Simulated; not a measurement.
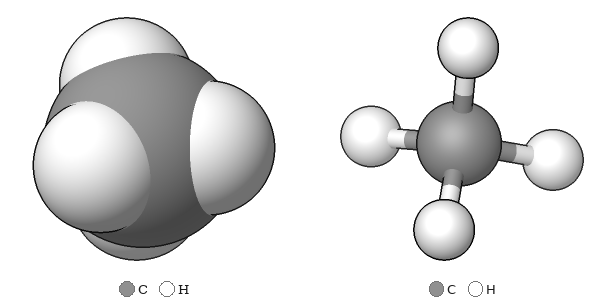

The same structure drawn twice, from different directions.

The geometry was computed by an optimisation with PBE0-D4/def2-TZVP.

Count the atoms of each element.

Answer. CH4, 5 atoms: 1 carbon and 4 hydrogen.

Give the symmetry (Schoenflies symbol).

Answer. Td.

More results for the same structure follow; atom numbers are the same in all pictures, views and colours differ.

Electronic properties

Level of theory: RKS PBE0-D4/def2-TZVPP.

Give the HOMO–LUMO gap at this level.

Answer. 12.68 eV.

Give the HOMO energy (Kohn–Sham orbital) at this level.

Answer. −10.98 eV.

Thermal motion

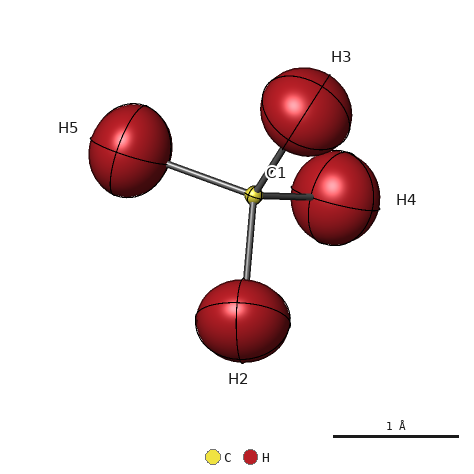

Displacement ellipsoids at the 50 % level, enlarged 3 times, from the internal vibrations of the free molecule (harmonic, no overall translation or rotation; no half-axis is drawn under 0.075 Å). Vibrations computed with RKS PBE0-D4/def2-TZVP. Temperature: 298 K.

Give the displacement parameters, one line for each set of equivalent atoms.

```
          atom  U_eq (Å²)   rms amplitudes (Å)
            C1    0.00021  0.014, 0.014, 0.014
H2, H3, H4, H5     0.0061  0.071, 0.082, 0.082
```

Vibrations

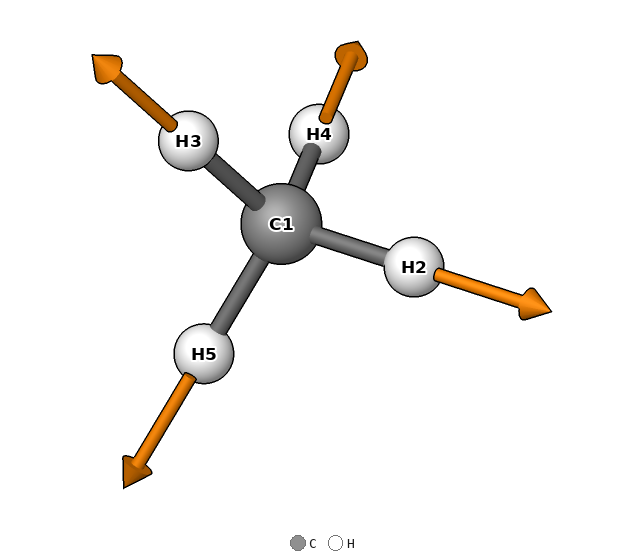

The arrows show one normal mode. Harmonic vibrations computed with RKS PBE0-D4/def2-TZVP at a stationary point of the same level.

What kind of motion is it?

Answer. Mostly in-phase stretching of 4 C–H bonds.

Estimate its harmonic wavenumber.

Answer. 3046 cm⁻¹; it is mode 6 of 9 counted from the lowest.

Wall times with 5 atoms in the input: PBE0-D4/def2-TZVPP, 0.56 s; PBE0-D4/def2-TZVP relaxation, 1.9 s; PBE0-D4/def2-TZVP vibrational analysis, 10 s. They ran on 4 threads of Intel Xeon at 2.5 GHz. Launch command: `dft run in.yaml --threads 4 --pin off --events-out ev --progress --plain --max-ram 9574MiB`. The times give a sense of scale, and aren't a controlled comparison. The hosts were shared, and the program was a development build.
